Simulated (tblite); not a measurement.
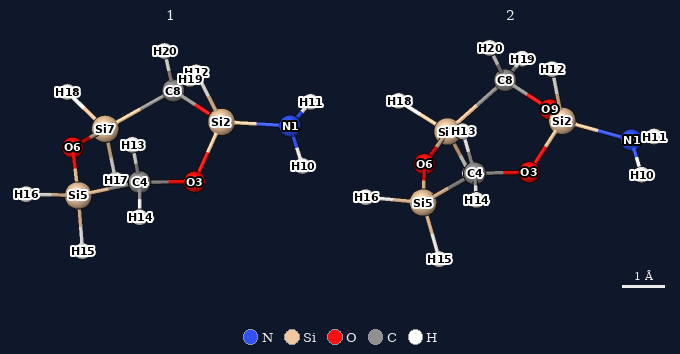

Two geometries of C2H11NO3Si3, drawn at one scale. One is the start of a relaxation, the other its converged end. The picture is a ball-and-stick view, seen from a free direction.

Level of theory: tblite 0.8.0, GFN2-xTB geometry optimisation, gas phase. 

Q: Which geometry has the lower energy?

A: Structure 2 is the relaxed one. H11 moves most after the best rigid fit: 0.96 Å. Largest moves by element: H 0.96 Å, O 0.53 Å, N 0.46 Å, C 0.33 Å, Si 0.21 Å. Among the contacts that change: O6–Si7 1.664 → 1.622 Å, N1–Si2 1.672 → 1.712 Å, Si7–H17 1.490 → 1.461 Å, C8–O9 1.439 → 1.413 Å. Bond angles that change, for instance: Si5–O6–Si7 138.8° → 161.0°, Si2–N1–H10 107.8° → 118.2°, Si2–O3–C4 119.5° → 129.2°. Over 146 geometry steps the energy falls by 54.4 kJ/mol.

The GFN2-xTB geometry optimisation behind this (20 atoms in its input) took 2.6 s on one thread of Arm Neoverse N1, with a peak memory of 0.18 GiB. The host was shared, so the time is rough.
